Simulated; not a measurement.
```
CELL_PARAMETERS angstrom
7.66857 0.00000 0.00000
3.83429 6.64118 0.00000
0.00000 0.00000 22.17424
ATOMIC_POSITIONS crystal
Cu 0.11111 0.11111 0.40588
Cu 0.44444 0.11111 0.40588
Cu 0.77778 0.11111 0.40588
Cu 0.11111 0.44444 0.40588
Cu 0.44444 0.44444 0.40588
Cu 0.77778 0.44444 0.40588
Cu 0.11111 0.77778 0.40588
Cu 0.44444 0.77778 0.40588
Cu 0.77778 0.77778 0.40588
Cu 0.89034 0.22210 0.49739
Cu 0.22375 0.22257 0.49771
Cu 0.55648 0.22243 0.49773
Cu 0.88965 0.55529 0.49763
Cu 0.22401 0.55489 0.49781
Cu 0.55683 0.55513 0.49846
Cu 0.89015 0.88845 0.49749
Cu 0.22399 0.88869 0.49745
Cu 0.55628 0.88851 0.49752
Cu 0.00315 0.99803 0.58902
Cu 0.33469 0.00140 0.58935
Cu 0.66946 0.99815 0.58917
Cu 0.00333 0.33296 0.58915
Cu 0.33554 0.33326 0.59031
Cu 0.67272 0.32813 0.58899
Cu 0.00125 0.66712 0.58951
Cu 0.33339 0.66849 0.58917
Cu 0.66930 0.66784 0.58937
S 0.44444 0.44444 0.71307
C 0.41294 0.68289 0.71732
C 0.70316 0.33407 0.71392
C 0.59596 0.67695 0.71940
C 0.76225 0.47704 0.71765
H 0.26253 0.81328 0.71768
H 0.79616 0.17132 0.71245
H 0.60957 0.81132 0.72175
H 0.91922 0.43929 0.71839
```

Computed without spin polarisation.

Level of theory: DFT PBE+D3(BJ), scalar-relativistic, plane waves, PAW.

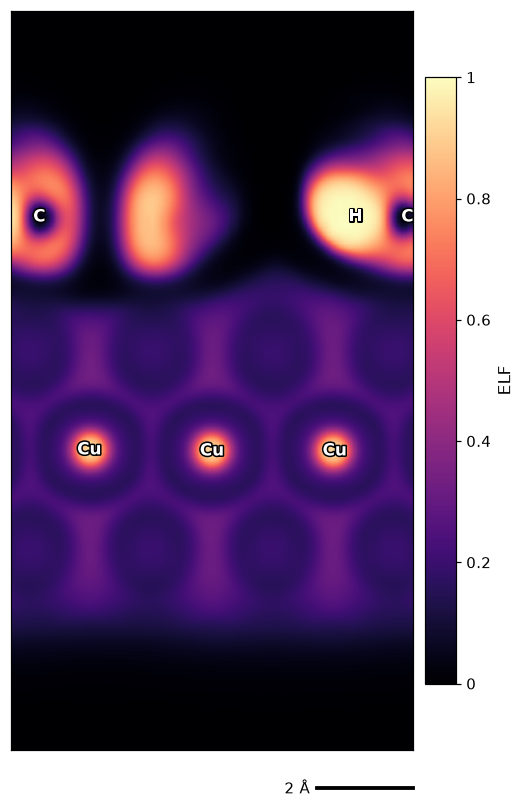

Cu₂₇H₄C₄S (slab). ELF on the (110) plane of the calculation cell, a cut from vacuum to vacuum.

Core electrons are frozen (PAW), and the valence fields are smoothed inside the atomic spheres.

### What do the fields say about this system?

- The plane passes through Cu, C and H nuclei.
- Atoms just off the plane (Cu, 0.7 Å away and C, 0.5 Å away) can leave unmarked features too.
- C–H (1.08 Å): the ELF climbs to about 1 towards the hydrogen, as it does in any bond to H (an ordinary covalent bond to hydrogen).
- The features right at Cu lie inside the PAW spheres, where the map follows smoothed inner orbitals and isn't to be read closely.

### Metal or insulator at this level of theory?

It is metallic or semimetallic at this level of theory: no gap opens.

Run time: a run of the PBE+D3(BJ) relaxation behind this (36 atoms in its input) took 28 min on 8 threads of Arm Neoverse V1, with a peak memory of 11 GiB. Command: `dft run input.yaml --threads 8 --pin off --max-ram 15360MiB --backend cpu --events-out ev --progress --plain --runs-dir out`. The host was shared with other jobs. The program was a development build.
